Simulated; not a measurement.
# Mo/SiC/W, plane by plane

A film of SiC between Mo and W, with empty space beyond the electrodes. The picture shows the structure after relaxing the atoms with PBE.

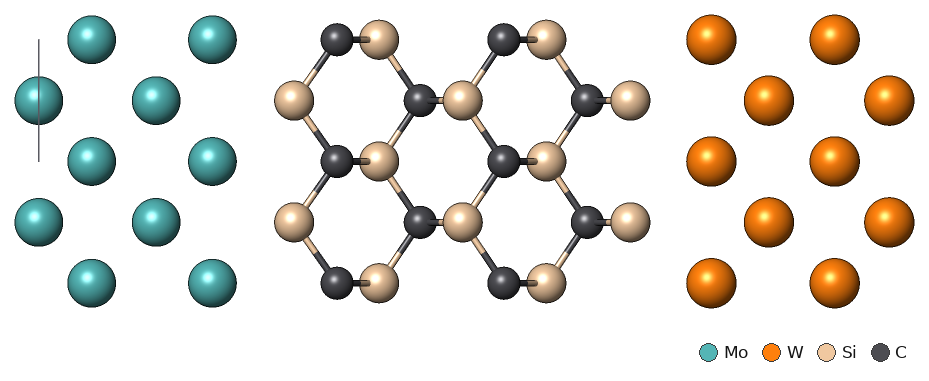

SiC has the zinc-blende structure here. Left to right the picture shows four planes of Mo, nine planes that each hold Si or C, and four planes of W. From its first to its last plane the SiC film measures 8.70 Å. On both sides the electrode's nearest plane stands 2.11 Å away. To share one net in the plane, the materials are stretched (+) or compressed (−) along the interface: SiC by +1.7 % and W by −0.6 %.

| plane | atoms | distance to the next (Å) |
| --- | --- | --- |
| 1 | 1 Mo | 1.37 |
| 2 | 1 Mo | 1.67 |
| 3 | 1 Mo | 1.46 |
| 4 | 1 Mo | 2.11 |
| 5 | 1 Si | 1.11 |
| 6 | 1 C | 1.09 |
| 7 | 1 Si | 1.06 |
| 8 | 1 C | 1.10 |
| 9 | 1 Si | 1.06 |
| 10 | 1 C | 1.10 |
| 11 | 1 Si | 1.06 |
| 12 | 1 C | 1.11 |
| 13 | 1 Si | 2.10 |
| 14 | 1 W | 1.49 |
| 15 | 1 W | 1.70 |
| 16 | 1 W | 1.41 |
| 17 | 1 W |  |

Cost of the run (relaxation of atoms, PBE, Si5Mo4W4C4, 17 atoms, k-mesh 8×8×1, cutoff 420 eV): 1.9 min of wall time on 4 threads of Arm Neoverse V1, shared host.
